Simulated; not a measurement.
# The 1T-PbI2 monolayer between two gates

How does the 1T-PbI2 monolayer take up charge from its gate?

Calculated with an electronic-structure code; plane-wave DFT, PBEsol-D3(BJ), built-in PAW.

## Step 1: Set-up

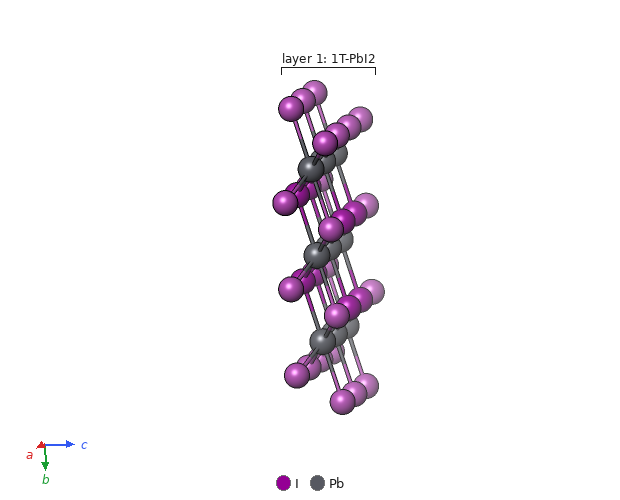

The cell as given, from the side, with the c axis across the page (iodine purple, lead dark grey). 2×2×1 cells are drawn. Some periodic images of atoms are drawn too.

The cell holds 3 atoms: 2 I and 1 Pb. Its edges and angles: a = 4.660 Å, b = 4.660 Å, c = 34.589 Å, α = 90.0°, β = 90.0°, γ = 120.0°. Vacuum lies along c.

## Step 2: Relaxation

The starting cell is a guess, so the in-plane lattice and the atoms are relaxed first, with the slab cut off from its images along the normal.

File input.yaml:

```yaml
crystal:
  lattice:
    - [4.66, 0.0, 0.0]
    - [-2.33, 4.0356783816, 0.0]
    - [0.0, 0.0, 34.5888543835]
  atoms:
    - { symbol: I, position: [0.6666666667, 0.3333333333, 0.4741411733] }
    - { symbol: Pb, position: [0.0, 0.0, 0.5] }
    - { symbol: I, position: [0.3333333333, 0.6666666667, 0.5258588267] }
  periodic: [true, true, false]
kpoints:
  mp_grid: { grid: [12, 12, 1] }
hamiltonian:
  xc: pbesol
  dispersion: d3bj
scf:
  occupations: { method: fermi_dirac, width: 0.05 }
  convergence: { dr2_threshold: 1.0e-09 }
relax:
  f_tol: 0.004
  max_steps: 90
  cell: {}
output:
  write_potential: true
  write_density: true
  volumetric_format: npy
```

On the command line:

```console
dft run input.yaml --threads 8 --pin off --max-ram 12288MiB --backend cpu --events-out ev --progress --plain --runs-dir out
```

Numbers of over 12 decimals in the logs are rounded to 6 here.

The log of the run:

```text
Warning: relax.cell: scf.convergence.dr2_threshold = 1e-9 eV is looser than the 2.15862920333e-10 eV advised for a relaxation that steers and ends on the stress (1e-10 eV for each atom of the cell: 3, times the square of relax.cell.stress_2d_tol = 0.05 N/m over 11.8 Å (the atoms' height at the walk's start and 5 Å past either face), 4.241e-2 GPa, over a crystal's default 0.05). What an SCF threshold leaves in a stress goes as its square root, and in the free energy as the threshold itself, and one threshold admits the most on a small cell: [figures from the program's tests cut] Set scf.convergence.dr2_threshold to 2.15862920333e-10 eV or tighter. [rest of the remark cut]
Engine: dft, aarch64-unknown-linux-gnu
Pseudopotentials: kind: paw
Pseudopotential: I, paw, valence charge 17, recommended cutoff 420 eV (normal), I.paw
Pseudopotential: Pb, paw, valence charge 14, recommended cutoff 420 eV (normal), Pb.paw
Functional definition: PBEsol
  exchange = pbesol_x
  correlation = pbesol_c
Crystal: 3 atoms, lattice volume = 650.487 Å³
Basis set: ecut = 420 eV, 12721 PW (Γ), exchange–correlation on 64×64×480 points (8 copies of the dense FFT grid, shifted against one another)
Bands: 29, of which v1, the nominal top of the filled ones, is band 24 counted from 1 (23 counted from 0)
Symmetry: 12 space group operations
Space group: P-3m1 (ITA 164), of the structure as read, at distance tolerance 8.7e-5 Å
k-points: 19 of 144
Non-local potential: I, projectors of the file, l = 0: 2, l = 1: 2, l = 2: 2, l = 3: 2
Non-local potential: Pb, projectors of the file, l = 0: 2, l = 1: 2, l = 2: 2, l = 3: 2
PAW form: soft (Blöchl's): semilocal exchange-correlation on the pseudo side does not see the compensation charge
PAW frozen core: I, regenerated for the run's functional, and the local potential with it (the file was generated under x = pbe(κ = 0.804, μ = 0.219515), c = pbe(β = 0.066725))
PAW frozen core: Pb, regenerated for the run's functional, and the local potential with it (the file was generated under x = pbe(κ = 0.804, μ = 0.219515), c = pbe(β = 0.066725))
PAW one-centre angular grid: I, 590 points (default); XC on 64 Gauss nodes
PAW one-centre angular grid: Pb, 590 points (default); XC on 64 Gauss nodes
Initial density: superposition of atomic densities (neutral atoms: chi_scale 0, normalization atom), corrected by the library's trained network
Initial wavefunctions: pseudopotential atomic-orbital guess
Functional: x = pbesol(κ = 0.804, μ = 0.123457), c = pbesol(β = 0.046)
SCF iter   1: F=—  HF=-26618.685353 eV  |F-HF|=—  |Δ(HF+E_count)|=         —  Δρ=1.15e-3  dr2=1.54e-2  ethr=1.77e-3  ⟨swp⟩=18.7  Hψ=4740  notcnv=0
preconditioner: auto → Resta (q_TF=auto, 1.767 Å⁻¹)  ε∞=1.3  [insulator: Δε(μ)=1.528 eV  Ē_g=13.964 eV  σ=0.050 eV  W_gap=1.00  n_scr=72 (ndim 8)  ℏωp=7.7 eV  f_vac=0.826  D(μ)=0.00/eV (n_scr^D=0)  ε∞_Penn≈1.3  vacuum switching on, ρ_ref=1.4e-2 e/Å³]
SCF iter   2: F=—  HF=-26618.685391 eV  |F-HF|=—  |Δ(HF+E_count)|=   3.82e-5  Δρ=5.83e-4  dr2=1.57e-3  ethr=3.20e-5  ⟨swp⟩=4.3  Hψ=1685  notcnv=0  defer=7
SCF iter   3: F=—  HF=-26618.686359 eV  |F-HF|=—  |Δ(HF+E_count)|=   9.68e-4  Δρ=1.76e-4  dr2=2.18e-4  ethr=3.27e-6  ⟨swp⟩=3.5  Hψ=1342  notcnv=0  defer=7
SCF iter   4: F=—  HF=-26618.686828 eV  |F-HF|=—  |Δ(HF+E_count)|=   4.69e-4  Δρ=4.07e-5  dr2=1.01e-5  ethr=4.55e-7  ⟨swp⟩=3.5  Hψ=922  notcnv=0  defer=7
SCF iter   5: F=—  HF=-26618.686890 eV  |F-HF|=—  |Δ(HF+E_count)|=   6.19e-5  Δρ=1.44e-5  dr2=6.75e-7  ethr=2.10e-8  ⟨swp⟩=4.1  Hψ=1478  notcnv=0  defer=7
SCF iter   6: F=—  HF=-26618.686959 eV  |F-HF|=—  |Δ(HF+E_count)|=   6.92e-5  Δρ=3.28e-6  dr2=4.42e-8  ethr=1.41e-9  ⟨swp⟩=2.9  Hψ=1114  notcnv=0  defer=7
SCF iter   7: F=—  HF=-26618.686959 eV  |F-HF|=—  |Δ(HF+E_count)|=   1.41e-7  Δρ=1.20e-6  dr2=1.05e-8  ethr=9.20e-11  ⟨swp⟩=4.4  Hψ=1511  notcnv=0  defer=7
SCF iter   8: F=-26618.686959 eV  HF=-26618.686959 eV  |F-HF|=1.38e-9  |Δ(HF+E_count)|=   2.20e-9  Δρ=2.49e-7  dr2=2.94e-10  ethr=2.08e-12  ⟨swp⟩=12.2  Hψ=4684  notcnv=0
SCF 1 converged in 8 iterations: F = -26618.686959 eV  dr2 = 2.94e-10
  greatest PAW one-centre occupation: 0.999 electrons in one spin orbital (limit 2), on the I atom at site 2 (counted from 0), in its partial waves of l = 2
relax step   1: F+E_penalty+E_count = -26618.68695895 eV  Δ(F+E_penalty+E_count) = +0.000e0 eV  max|allowed force component| = 3.815e0 eV/Å  Δτ_max = 0.0000 Å  P = +15.072 N/m  Ω = 650.487 Å³  fix = [c, alpha, beta]  reactions: c +0.000 N/m  (8 SCF iters, accepted)
Crystal: 3 atoms, lattice volume = 666.217 Å³
Basis set: ecut = 420 eV, 12997 PW (Γ), exchange–correlation on 64×64×480 points (8 copies of the dense FFT grid, shifted against one another)
Initial density: handed on by an earlier stage of this run
Initial wavefunctions: those handed on with the density
iter 1 solved again at ethr=5.96e-5 eV; its pass at ethr=3.10e-3 eV (dr2=2.86e-2 eV) is discarded
SCF iter   1: F=—  HF=-26620.262382 eV  |F-HF|=—  |Δ(HF+E_count)|=         —  Δρ=1.43e-3  dr2=2.94e-2  ethr=5.96e-5  ⟨swp⟩=3.4  Hψ=4489  notcnv=0
preconditioner: auto → Resta (q_TF=auto, 1.760 Å⁻¹)  ε∞=1.3  [insulator: Δε(μ)=1.772 eV  Ē_g=13.688 eV  σ=0.050 eV  W_gap=1.00  n_scr=72 (ndim 8)  ℏωp=7.6 eV  f_vac=0.823  D(μ)=0.00/eV (n_scr^D=0)  ε∞_Penn≈1.3  vacuum switching on, ρ_ref=1.4e-2 e/Å³]
SCF iter   2: F=—  HF=-26620.253737 eV  |F-HF|=—  |Δ(HF+E_count)|=   8.65e-3  Δρ=6.20e-4  dr2=1.61e-3  ethr=5.96e-5  ⟨swp⟩=3.5  Hψ=895  notcnv=0
SCF iter   3: F=—  HF=-26620.253602 eV  |F-HF|=—  |Δ(HF+E_count)|=   1.35e-4  Δρ=2.73e-4  dr2=2.94e-4  ethr=3.36e-6  ⟨swp⟩=3.8  Hψ=1181  notcnv=0
SCF iter   4: F=—  HF=-26620.253636 eV  |F-HF|=—  |Δ(HF+E_count)|=   3.39e-5  Δρ=7.02e-5  dr2=2.63e-5  ethr=6.13e-7  ⟨swp⟩=3.6  Hψ=1279  notcnv=0
SCF iter   5: F=—  HF=-26620.253629 eV  |F-HF|=—  |Δ(HF+E_count)|=   6.95e-6  Δρ=2.48e-5  dr2=2.08e-6  ethr=5.48e-8  ⟨swp⟩=2.6  Hψ=875  notcnv=0
SCF iter   6: F=—  HF=-26620.253694 eV  |F-HF|=—  |Δ(HF+E_count)|=   6.52e-5  Δρ=5.44e-6  dr2=2.34e-7  ethr=4.33e-9  ⟨swp⟩=3.8  Hψ=1357  notcnv=0
SCF iter   7: F=—  HF=-26620.253694 eV  |F-HF|=—  |Δ(HF+E_count)|=   8.45e-8  Δρ=1.11e-6  dr2=6.81e-9  ethr=4.87e-10  ⟨swp⟩=2.7  Hψ=1152  notcnv=0
SCF iter   8: F=-26620.253694 eV  HF=-26620.253694 eV  |F-HF|=2.69e-10  |Δ(HF+E_count)|=   4.19e-9  Δρ=3.53e-7  dr2=6.13e-10  ethr=2.08e-12  ⟨swp⟩=13.4  Hψ=4422  notcnv=0
SCF 2 converged in 8 iterations: F = -26620.253694 eV  dr2 = 6.13e-10
[...]
SCF iter   8: F=-26621.151566 eV  HF=-26621.151566 eV  |F-HF|=5.46e-11  |Δ(HF+E_count)|=   2.64e-9  Δρ=7.43e-8  dr2=2.88e-11  ethr=2.08e-12  ⟨swp⟩=11.0  Hψ=3647  notcnv=0
SCF 3 converged in 8 iterations: F = -26621.151566 eV  dr2 = 2.88e-11
relax step   3: F+E_penalty+E_count = -26621.15156632 eV  Δ(F+E_penalty+E_count) = -8.979e-1 eV  max|allowed force component| = 1.606e0 eV/Å  Δτ_max = 0.1949 Å  P = +3.992 N/m  Ω = 674.422 Å³  energy of the carried Pulay correction = -6.127e-4 eV  fix = [c, alpha, beta]  reactions: c +0.000 N/m  (8 SCF iters, accepted)
[...]
relax step   4: F+E_penalty+E_count = -26621.63484361 eV  Δ(F+E_penalty+E_count) = -4.833e-1 eV  max|allowed force component| = 8.259e-1 eV/Å  Δτ_max = 0.1948 Å  P = +1.172 N/m  Ω = 677.077 Å³  energy of the carried Pulay correction = -6.785e-4 eV  fix = [c, alpha, beta]  reactions: c +0.000 N/m  (8 SCF iters, accepted)
[...]
relax step   5: F+E_penalty+E_count = -26621.83588027 eV  Δ(F+E_penalty+E_count) = -2.010e-1 eV  max|allowed force component| = 2.105e-1 eV/Å  Δτ_max = 0.1998 Å  P = -0.502 N/m  Ω = 666.931 Å³  energy of the carried Pulay correction = -4.249e-4 eV  fix = [c, alpha, beta]  reactions: c -0.000 N/m  (9 SCF iters, accepted)
[...]
relax step   6: F+E_penalty+E_count = -26621.88617117 eV  Δ(F+E_penalty+E_count) = -5.029e-2 eV  max|allowed force component| = 7.049e-2 eV/Å  Δτ_max = 0.1340 Å  P = -0.931 N/m  Ω = 643.530 Å³  energy of the carried Pulay correction = +1.852e-4 eV  fix = [c, alpha, beta]  reactions: c -0.000 N/m  (8 SCF iters, accepted)
[...]
relax step   7: F+E_penalty+E_count = -26621.91160792 eV  Δ(F+E_penalty+E_count) = -2.544e-2 eV  max|allowed force component| = 5.608e-2 eV/Å  Δτ_max = 0.0086 Å  P = -0.370 N/m  Ω = 622.492 Å³  energy of the carried Pulay correction = +7.661e-4 eV  fix = [c, alpha, beta]  reactions: c -0.000 N/m  (7 SCF iters, accepted)
[...]
relax step   8: F+E_penalty+E_count = -26621.92853064 eV  Δ(F+E_penalty+E_count) = -1.692e-2 eV  max|allowed force component| = 1.848e-2 eV/Å  Δτ_max = 0.1008 Å  P = +0.053 N/m  Ω = 584.273 Å³  energy of the carried Pulay correction = +1.910e-3 eV  fix = [c, alpha, beta]  reactions: c +0.000 N/m  (8 SCF iters, accepted)
[...]
relax step   9: F+E_penalty+E_count = -26621.92893140 eV  Δ(F+E_penalty+E_count) = -4.008e-4 eV  max|allowed force component| = 4.939e-4 eV/Å  Δτ_max = 0.0145 Å  P = +0.011 N/m  Ω = 589.028 Å³  energy of the carried Pulay correction = +1.761e-3 eV  fix = [c, alpha, beta]  reactions: c +0.000 N/m  (6 SCF iters, accepted)
Basis set: ecut = 420 eV, 11581 PW (Γ), exchange–correlation on 60×60×480 points (8 copies of the dense FFT grid, shifted against one another)
Initial wavefunctions: pseudopotential atomic-orbital guess (no wavefunctions were taken with the density)
iter 1 solved again at ethr=2.31e-6 eV; its pass at ethr=3.10e-3 eV (dr2=1.11e-3 eV) is discarded
SCF iter   1: F=—  HF=-26621.927488 eV  |F-HF|=—  |Δ(HF+E_count)|=         —  Δρ=4.19e-5  dr2=1.83e-6  ethr=2.31e-6  ⟨swp⟩=4.1  Hψ=5698  notcnv=0
eigensolver tolerance schedule: the retry pair's looser diagonalisation over-reported the residual by 603.73 of it (diagonalisation noise at 0.82 of the residual, at the tolerance the schedule requests for it); recorded, not acted on — ethr = c·dr2/N_el stays at c = 1.0e-1
preconditioner: auto → Resta (q_TF=auto, 1.796 Å⁻¹)  ε∞=1.4  [insulator: Δε(μ)=2.535 eV  Ē_g=13.270 eV  σ=0.050 eV  W_gap=1.00  n_scr=72 (ndim 8)  ℏωp=8.1 eV  f_vac=0.778  D(μ)=0.00/eV (n_scr^D=0)  ε∞_Penn≈1.4  vacuum switching on, ρ_ref=1.3e-2 e/Å³]
SCF iter   2: F=—  HF=-26621.927577 eV  |F-HF|=—  |Δ(HF+E_count)|=   8.85e-5  Δρ=1.99e-5  dr2=3.97e-7  ethr=3.81e-9  ⟨swp⟩=3.9  Hψ=1388  notcnv=0
SCF iter   3: F=—  HF=-26621.927577 eV  |F-HF|=—  |Δ(HF+E_count)|=   4.09e-7  Δρ=5.47e-6  dr2=1.17e-7  ethr=8.27e-10  ⟨swp⟩=3.2  Hψ=1226  notcnv=0
SCF iter   4: F=—  HF=-26621.927577 eV  |F-HF|=—  |Δ(HF+E_count)|=   1.54e-8  Δρ=1.55e-6  dr2=3.05e-8  ethr=2.44e-10  ⟨swp⟩=3.1  Hψ=1140  notcnv=0
SCF iter   5: F=-26621.927577 eV  HF=-26621.927577 eV  |F-HF|=6.33e-10  |Δ(HF+E_count)|=   4.14e-9  Δρ=4.20e-7  dr2=4.18e-10  ethr=2.08e-12  ⟨swp⟩=17.0  Hψ=4977  notcnv=0
SCF 10 converged in 5 iterations: F = -26621.927577 eV  dr2 = 4.18e-10
relax step  10: F+E_penalty+E_count = -26621.92757700 eV  Δ(F+E_penalty+E_count) = +1.354e-3 eV  max|allowed force component| = 4.967e-4 eV/Å  Δτ_max = 0.0000 Å  P = +0.004 N/m  Ω = 589.028 Å³  fix = [c, alpha, beta]  reactions: c +0.000 N/m  stress off target by 3.78e-3 N/m on what of the cell is left free  SCF on the basis re-selected at this cell (its energy is not comparable with the rows above)  (5 SCF iters)
basis re-selected at this cell: Δ(F+E_penalty+E_count) = +1.354e-3 eV, ΔP = -0.007 N/m vs the last step (what re-selecting the basis moved, of the pressure what is left beyond the Pulay correction that the steps carried, after the strain that the cell walked since its last selection, with what the two solves' SCF thresholds leave and, on support functions, any second-order correction that the steps lacked; it is no measure of the basis error at this ecutwfc). The dense FFT grid was sized anew with the basis: this SCF ran on 30×30×240 points, the steps before it on 32×32×240, so part of this shift can come from that change (see relax.cell in the input reference). [rest of the remark cut]
SCF converged after 5 iterations
Free energy (F): -26621.927577 eV
Harris-Foulkes:  -26621.927577 eV  (|F-HF|=6.33e-10)
Internal energy: -26621.927577 eV  (E = F + TS)
E sigma→0 (E₀):  -26621.927577 eV
Fermi energy:    -4.854094 eV
--- Per-component energies (eV) ---
  E_band       = -1409.380897
  E_kinetic    = 665.346877
  E_local      = -87337.329734  (includes V_loc(G=0)·N_el)
  E_nonlocal   = 174.068947
  E_hartree    = 43320.836226
  E_xc         = -473.337933
  E_vxc        = -389.233432  (∫ρ·V_xc dr)
  E_paw        = -19725.610054  (= ΣΔE_a)
  E_vpaw       = -1163.905148  (= ΣTr[D̂ρ^β])
  E_aug_tail   = 0.000026  (compensation charges beyond the density's cutoff)
  E_ewald      = 36753.830356
  E_disp       = -0.618689  (pairwise vdW)
  E_core_change = 0.886401  (= ΣΔE_core)
  E_smearing   = -0.000000  (= −TS)
  E_closure    = -0.000000  (closes the sum)
  Σ components = -26621.927577   (vs F -26621.927577, Δ=0.00e0)
--- Forces (eV/Å), atoms counted from 1 ---
  atom   1  I      0.00000000     0.00000000     0.00049669
  atom   2  Pb     0.00000000     0.00000000     0.00000000
  atom   3  I      0.00000000    -0.00000000    -0.00049669
  max |Σ_I F_I| component: 1.08e-19 eV/Å
--- 2D stress c σ (N/m, compression-positive) ---
        0.003780      -0.000000       0.000000
       -0.000000       0.003780      -0.000000
        0.000000      -0.000000       0.000000
  P = ½ c Tr σ = 0.0038 N/m
--- Band table (eV; the first three rows and the last of 19) ---
  k-point 0: bands = [... 20 lower, -7.0330, -6.7774, -6.7774, -6.5689, -3.6629, -2.6772, -2.6772, -0.5415, ... 1 higher]
  k-point 1: bands = [... 20 lower, -7.1363, -6.9921, -6.7665, -6.3275, -3.4165, -2.7634, -2.6072, -0.3885, ... 1 higher]
  k-point 2: bands = [... 20 lower, -7.3555, -7.3494, -6.7862, -6.2051, -3.1632, -2.5803, -2.4452, -0.2495, ... 1 higher]
  k-point 18: bands = [... 20 lower, -8.7101, -7.3578, -7.3578, -6.4854, -2.4561, -2.4561, -1.6092, 1.0444, ... 1 higher]
--- Relaxed structure (9 steps of the walk, 9 accepted, 1 SCFs on fresh bases) ---
  F+E_penalty+E_count = -26621.92757700 eV   max|allowed force component| = 4.967e-4 eV/Å   (the final SCF, on the basis selected at the relaxed cell)
  cell:  # Å, volume = 589.0276 Å³
    - [4.434395, 0, 0]
    - [-2.217198, 3.840299, 0]
    - [0, 0, 34.5888543835]
  atoms:
    - { symbol: I, position: [0.666667, 0.333333, 0.444833] }
    - { symbol: Pb, position: [0, 0, 0.5] }
    - { symbol: I, position: [0.333333, 0.666667, 0.555167] }
```

Wall time 29 s (8 threads of Arm Neoverse V2, shared host); peak memory 1.5 GiB; 3.6 min of CPU time.

The steps of the relaxation:

```csv
step,energy less that of the first step (eV),largest force component (eV/Å),volume (Å³)
1,0.0000,3.8150,650.49
2,-1.5667,2.5641,666.22
3,-2.4646,1.6063,674.42
4,-2.9479,0.8259,677.08
5,-3.1489,0.2105,666.93
6,-3.1992,0.0705,643.53
7,-3.2246,0.0561,622.49
8,-3.2416,0.0185,584.27
9,-3.2420,0.0005,589.03
10*,-3.2406,0.0005,589.03
```

Relaxation steps marked * repeat the geometry before them on a plane-wave basis chosen anew for their cell, so energy and pressure can jump there.

The run keeps the 12 symmetry operations that it works with, so distortions that break them were not tested.

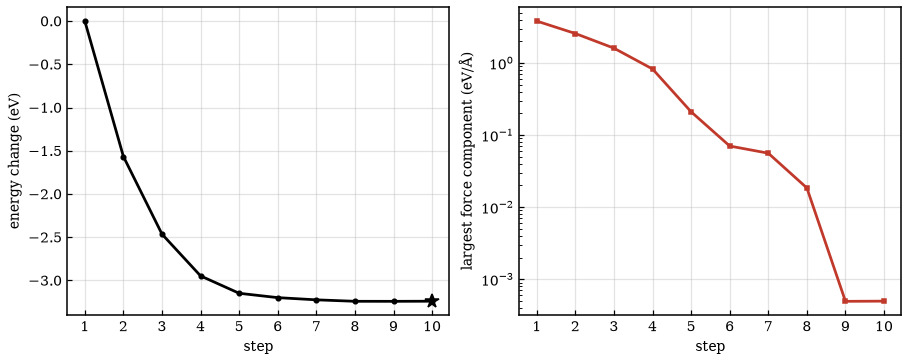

Energy and largest force along the relaxation. Stars mark steps on a basis chosen anew.

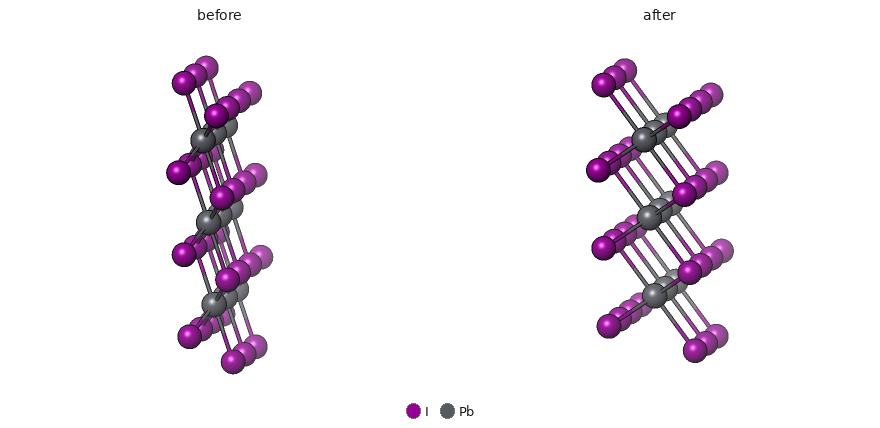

The structure before and after the relaxation, drawn at the same scale.

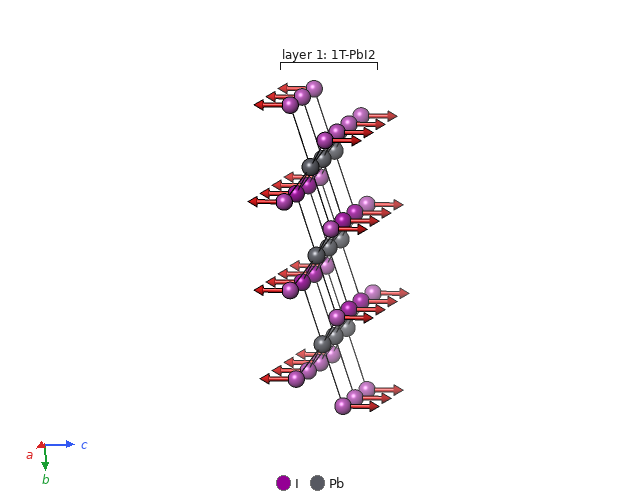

Displacements in the relaxation, exaggerated, measured against the changing cell; the longest in the cell stands for 1.01 Å. 2×2×1 cells are drawn. Some periodic images of atoms are drawn too.

```csv
cell as run,before,after,change
a (Å),4.660,4.434,-4.8 %
b (Å),4.660,4.434,-4.8 %
```

The atoms that moved most (Å, along periodic axes as changes of fractional coordinates times the final cell, across vacuum about the mean position):

```csv
atom,dx,dy,dz,length
I3,0.000,0.000,1.014,1.014
I1,0.000,0.000,-1.014,1.014
```

The relaxed structure:

```xyz
3
Lattice="4.4344 0.0000 0.0000 -2.2172 3.8403 0.0000 0.0000 0.0000 34.5889" Properties=species:S:1:pos:R:3
I     2.2172    1.2801   15.3863
Pb    0.0000    0.0000   17.2944
I     0.0000    2.5602   19.2026
```

Numbers from this step:

- gap on the k-mesh: 2.535 eV

The lattice constant a goes from 4.660 to 4.434 Å.

(Part 1 of 4 ends here.)

[Logs are printed without paths, hosts, clocks, repeated set-up lines and the standing remarks that a program may print on its own settings, such as how far it seeks lower states.]

[Hosts, paths, dates, database ids (printed as entryN), source tags and the programs' standing remarks are cut or masked in the printed files.]

[Maps of the electrostatic potential energy from the program leave out the sawtooth potential of an applied field or a dipole correction, so their vacuum need not be flat; planar profiles and work functions include it.]
